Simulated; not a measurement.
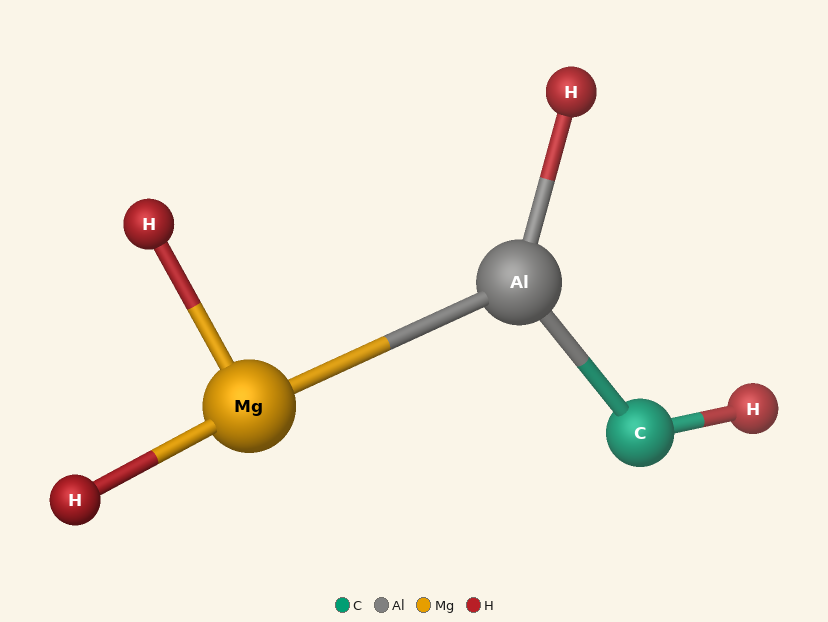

The structure as it stands in the input.

Input:

```yaml
crystal:
  periodic: [false, false, false]
  atoms:
    - {symbol: C, position_ang: [-1.397404, 0.152488, -0.767803]}
    - {symbol: Al, position_ang: [-0.333756, 0.325161, 0.735821]}
    - {symbol: Mg, position_ang: [2.221521, -0.503610, 0.389179]}
    - {symbol: H, position_ang: [-2.453543, 0.426598, -0.844602]}
    - {symbol: H, position_ang: [2.562126, -0.743846, 2.057914]}
    - {symbol: H, position_ang: [-0.894319, 0.926178, 2.144204]}
    - {symbol: H, position_ang: [3.876181, -1.076323, 0.053293]}
basis:
  gaussian: {orbitals: def2-SVPD}
total_charge: -1
hamiltonian: {xc: pbe, dispersion: d4}
relax: {f_tol: 0.03, max_steps: 250}
```

Command:

```sh
dft run in.yaml --threads 2 --pin off --events-out ev --progress --plain --max-ram 4352MiB
```

Result (its end):

```
862 factors; their error is unknown
mean field -13129.21050350 eV, -482.4895867052 hartree, gradient 2.2e-5 eV, S^2 0.000000; 1 other end points of the search recorded, 0 dependent functions left out
the calculation of the forces begins
reference -13129.21056646 eV, -482.4895890188 hartree; 18, 18 occupied and 79, 79 virtual orbitals, 862 factors
Total energy: -13129.37781959 eV, -482.4957354579 hartree
Atom 0 at    -0.337295    -0.014059    -0.334522 Å, force    -0.010813     0.007483     0.010317 eV/Å
Atom 1 at    -0.214209     0.372322     1.477592 Å, force     0.015857    -0.005613     0.000908 eV/Å
Atom 2 at     1.634117    -0.610388    -0.284488 Å, force     0.015171    -0.005469     0.002207 eV/Å
Atom 3 at    -1.166215     0.078142    -1.060119 Å, force    -0.001390     0.000815     0.000491 eV/Å
Atom 4 at     1.393770    -0.053015     1.831546 Å, force    -0.021717     0.007001    -0.016983 eV/Å
Atom 5 at    -0.986110     0.929816     2.805428 Å, force    -0.002689    -0.000907     0.002944 eV/Å
Atom 6 at     3.256748    -1.196171    -0.667431 Å, force     0.005581    -0.003311     0.000115 eV/Å
Dipole moment:    -0.176476     0.077995     0.104036 e Å
```

The run behind this (7 atoms in its input) took 33 s (wall time) on 2 threads of Arm Neoverse V2. The host was shared with other jobs. The program was a development build.
